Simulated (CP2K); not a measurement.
# C2H7FNSi− (SMILES CN[Si-](C)F) at PM3

Aim: the energy difference between two shapes of C2H7FNSi− at PM3, from 2 runs. 

The calculation is run with CP2K 2026.2.

1 further run of the same task is left out (it didn't finish).

**1. The molecule**

C2H7FNSi−: 12 atoms, total charge -1, spin state singlet. SMILES: `CN[Si-](C)F`. The coordinates come from a GFN2-xTB relaxation. This is one conformer, not always the lowest.

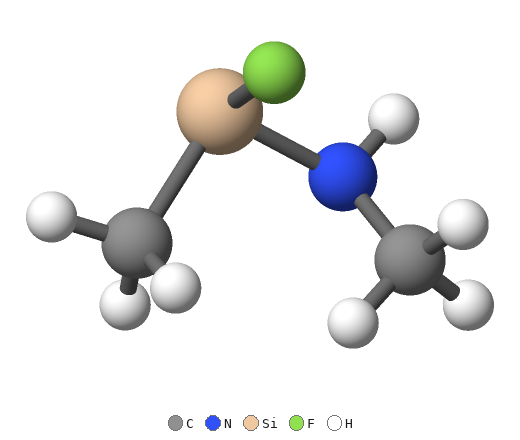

The structure, seen from a chosen angle (carbon grey, nitrogen blue, silicon light orange, fluorine green, hydrogen white).

**2. Energy and forces at PM3**

molecule.xyz

```xyz
12

C     -1.440500    -0.342970     0.516830
N     -0.236400    -0.140010     1.265460
Si     1.180740     0.721740     0.595890
C      1.409930    -0.181040    -1.093510
F      0.404430     2.138600    -0.061430
H     -2.051620     0.571430     0.379940
H     -1.178210    -0.714130    -0.474440
H     -2.093210    -1.096150     0.994980
H     -0.451110     0.165450     2.207230
H      2.357250     0.129540    -1.545910
H      0.627380     0.010990    -1.837140
H      1.471330    -1.263460    -0.947910
```

qs.inp

```
&FORCE_EVAL
   METHOD QS
   &DFT
      CHARGE -1
      MULTIPLICITY 1
      &QS
         METHOD PM3
         EPS_DEFAULT 1.0E-10
         &SE
            &COULOMB
               CUTOFF [angstrom] 50
               RC_RANGE [angstrom] 0
            &END
            &EXCHANGE
               CUTOFF [angstrom] 50
               RC_RANGE [angstrom] 0
            &END
         &END
      &END
      &POISSON
         PERIODIC NONE
         POISSON_SOLVER ANALYTIC
      &END
      &SCF
         SCF_GUESS ATOMIC
         EPS_SCF 1.0E-07
         MAX_SCF 30
         &OT ON
            MINIMIZER CG
            PRECONDITIONER FULL_ALL
         &END
         &OUTER_SCF
            EPS_SCF 1.0E-07
            MAX_SCF 8
         &END
      &END
      &PRINT
         &MOMENTS
            PERIODIC F
            REFERENCE COM
            MAX_MOMENT 1
         &END
         &MO_CUBES
            NLUMO 5
            NHOMO -1
            WRITE_CUBE F
         &END
         &HIRSHFELD OFF
         &END
      &END
   &END
   &SUBSYS
      &CELL
         ABC [angstrom] 20.5 19.4 20
         PERIODIC NONE
      &END
      &TOPOLOGY
         COORD_FILE_NAME molecule.xyz
         COORD_FILE_FORMAT XYZ
         &CENTER_COORDINATES
         &END
      &END
   &END
   &PRINT
      &FORCES ON
      &END
   &END
&END

&GLOBAL
   PROJECT qs
   RUN_TYPE ENERGY_FORCE
   PRINT_LEVEL MEDIUM
&END
```

Command:

```console
$ OMP_NUM_THREADS=1 cp2k.psmp -i qs.inp > qs.out 2>&1
```

What it wrote, shortened:

```text
CP2K| version string:                                       CP2K version 2026.2
[...]
 GLOBAL| Method name                                                        CP2K
[...]
 GLOBAL| Run type                                                   ENERGY_FORCE
[...]
                             - Atoms:                                         12
[...]
                             - Spherical basis functions:                     27
[...]
 Number of electrons:                                                         32
[...]
     1 OT CG       0.15E+00    0.0     0.32827631       -32.4215189440 -3.24E+01
[...]
     8 OT CG       0.36E+00    0.0     0.00000007       -37.6323096891 -7.60E-12
  *** SCF run converged in     8 steps ***
  Core-core repulsion energy [eV]:                           2150.90521642583144
  Core Hamiltonian energy [eV]:                             -1677.30039987783471
  Two-electron integral energy [eV]:                        -2995.26408181579291
  Electronic energy [eV]:                                   -3174.93244078573116
  Total energy [eV]:                                        -1024.02722435989972
  Atomic reference energy [eV]:                              1017.94824267428805
  Heat of formation [kcal/mol]:                              -140.18465903708844
[...]
 SE_DIPOLE| Moment [Debye]          3.84403575       1.54116001       1.71226692
 SE_DIPOLE| Derivative [a.u.]       0.00000000       0.00000000       0.00000000
 *** WARNING in qs_scf_post_se.F:140 :: Printing of MO cube files not ***
 *** implemented for Semi-Empirical method.                           ***
 ENERGY| Total FORCE_EVAL ( QS ) energy [hartree]            -37.632309689137024
 FORCES| Atomic forces [hartree/bohr]
 FORCES|   Atom     x               y               z               |f|
 FORCES|      1 -1.76076662E-02  2.41520939E-03 -4.43044418E-03   1.83164402E-02
 FORCES|      2  8.56726426E-03  8.18487713E-04  2.77705795E-02   2.90735795E-02
 FORCES|      3 -2.28201499E-02  4.65123544E-02 -3.23720803E-02   6.10909971E-02
 FORCES|      4  6.17963262E-03 -3.36042582E-03 -3.67411581E-03   7.93595917E-03
 FORCES|      5  2.41606930E-02 -4.05325033E-02  2.27042213E-02   5.23651083E-02
 FORCES|      6  7.74375489E-04 -2.38808375E-03  2.13244243E-04   2.51953855E-03
 FORCES|      7  9.57410052E-04 -1.83154795E-03 -5.23466360E-03   5.62786859E-03
 FORCES|      8  9.56468640E-04  1.36505515E-03 -1.61832587E-04   1.67463357E-03
 FORCES|      9 -6.30713723E-04 -4.33468546E-03 -8.93259996E-03   9.94880092E-03
 FORCES|     10 -2.12430753E-04  8.76902297E-04  5.03768722E-04   1.03337669E-03
 FORCES|     11  5.51929683E-04  4.75420202E-04  3.26179551E-03   3.34214911E-03
 FORCES|     12 -8.76813174E-04 -1.61828594E-05  3.52127140E-04   9.45016799E-04
 FORCES| Sum     2.77555756E-16  9.07260378E-16  5.13478149E-16
[...]
```

It took 2.2 s on 1 thread of Intel Xeon Platinum 8259CL at 2.50GHz (Skylake/Cascade Lake), shared host; peak memory 0.19 GiB.

**3. The distorted shape, same level**

molecule.xyz

```xyz
12

C     -1.364158    -0.316301     0.499057
N     -0.233766    -0.215798     1.208106
Si     1.133318     0.702267     0.572858
C      1.351169    -0.199893    -1.033762
F      0.398365     2.120072    -0.043782
H     -2.074774     0.603347     0.406676
H     -1.138823    -0.705532    -0.500599
H     -2.138335    -1.142653     0.922879
H     -0.540731     0.074535     2.170948
H      2.363468     0.096304    -1.505848
H      0.649302    -0.030014    -1.881595
H      1.527491    -1.268589    -0.938767
```

gas.inp

```
&FORCE_EVAL
  METHOD Quickstep
  &DFT
    CHARGE -1
    &QS
      METHOD PM3
      EPS_DEFAULT 1.0E-10
      &SE
        &COULOMB
          CUTOFF [angstrom] 50
          RC_RANGE [angstrom] 0
        &END COULOMB
        &EXCHANGE
          CUTOFF [angstrom] 50
          RC_RANGE [angstrom] 0
        &END EXCHANGE
      &END SE
    &END QS
    &POISSON
      PERIODIC NONE
      POISSON_SOLVER ANALYTIC
    &END POISSON
    &SCF
      SCF_GUESS ATOMIC
      EPS_SCF 1.0E-07
      MAX_SCF 30
      &OT
        MINIMIZER CG
        PRECONDITIONER FULL_ALL
      &END OT
      &OUTER_SCF
        EPS_SCF 1.0E-07
        MAX_SCF 8
      &END OUTER_SCF
    &END SCF
    &PRINT
      &MOMENTS
        PERIODIC F
        REFERENCE COM
        MAX_MOMENT 1
      &END MOMENTS
      &MO_CUBES
        NLUMO 5
        NHOMO -1
        WRITE_CUBE F
      &END MO_CUBES
      &HIRSHFELD OFF
      &END HIRSHFELD
    &END PRINT
  &END DFT
  &SUBSYS
    ! vacuum box
    &CELL
      ABC 20.5 19.4 20.1
      PERIODIC NONE
    &END CELL
    &TOPOLOGY
      COORD_FILE_NAME molecule.xyz
      COORD_FILE_FORMAT XYZ
      &CENTER_COORDINATES
      &END CENTER_COORDINATES
    &END TOPOLOGY
  &END SUBSYS
  ! extra output
  &PRINT
    &FORCES ON
    &END FORCES
  &END PRINT
&END FORCE_EVAL

&GLOBAL
  PROJECT_NAME gas
  RUN_TYPE ENERGY_FORCE
  PRINT_LEVEL MEDIUM
&END GLOBAL
```

Command:

```console
$ OMP_NUM_THREADS=1 cp2k.psmp -i gas.inp -o gas.out
```

What it wrote, shortened:

```text
CP2K| version string:                                       CP2K version 2026.2
[...]
 GLOBAL| Method name                                                        CP2K
[...]
 GLOBAL| Run type                                                   ENERGY_FORCE
[...]
                             - Atoms:                                         12
[...]
                             - Spherical basis functions:                     27
[...]
 Number of electrons:                                                         32
[...]
     1 OT CG       0.15E+00    0.0     0.32655990       -32.4002778569 -3.24E+01
[...]
     8 OT CG       0.37E+00    0.0     0.00000006       -37.6069689094 -5.90E-12
  *** SCF run converged in     8 steps ***
  Core-core repulsion energy [eV]:                           2171.56048803859676
  Core Hamiltonian energy [eV]:                             -1674.43144110447906
  Two-electron integral energy [eV]:                        -3040.93342721760700
  Electronic energy [eV]:                                   -3194.89815471328257
  Total energy [eV]:                                        -1023.33766667468592
  Atomic reference energy [eV]:                              1017.94824267428805
  Heat of formation [kcal/mol]:                              -124.28307979448533
[...]
 SE_DIPOLE| Moment [Debye]          3.42675346       1.31817456       1.82691359
 SE_DIPOLE| Derivative [a.u.]       0.00000000       0.00000000       0.00000000
 *** WARNING in qs_scf_post_se.F:140 :: Printing of MO cube files not ***
 *** implemented for Semi-Empirical method.                           ***
 ENERGY| Total FORCE_EVAL ( QS ) energy [hartree]            -37.606968909379177
[...]
```

Run time: 2.1 s. Hardware: 1 thread of Intel Xeon Platinum 8259CL at 2.50GHz (Skylake/Cascade Lake), shared host; peak memory 0.19 GiB.

**4. Results**

At PM3:

| quantity | value |
| --- | --- |
| first shape: total energy | -37.63231 Eh |
| first shape: heat of formation at this unrelaxed shape | -140.2 kcal/mol |
| first shape: largest force on an atom | 3.141 eV/Å |
| distorted shape: total energy | -37.60697 Eh |
| distorted shape: heat of formation at this unrelaxed shape | -124.3 kcal/mol |
| distorted shape: largest force on an atom | 7.909 eV/Å |
| energy change with the atoms displaced | 0.690 eV |

In words: With the atoms displaced the energy rises by 0.69 eV (66.5 kJ/mol). The first shape isn't relaxed at this level, so the change isn't measured from a minimum. The largest force (first shape) is 3.14 eV/Å: the shape isn't a stationary point for this species at this level.
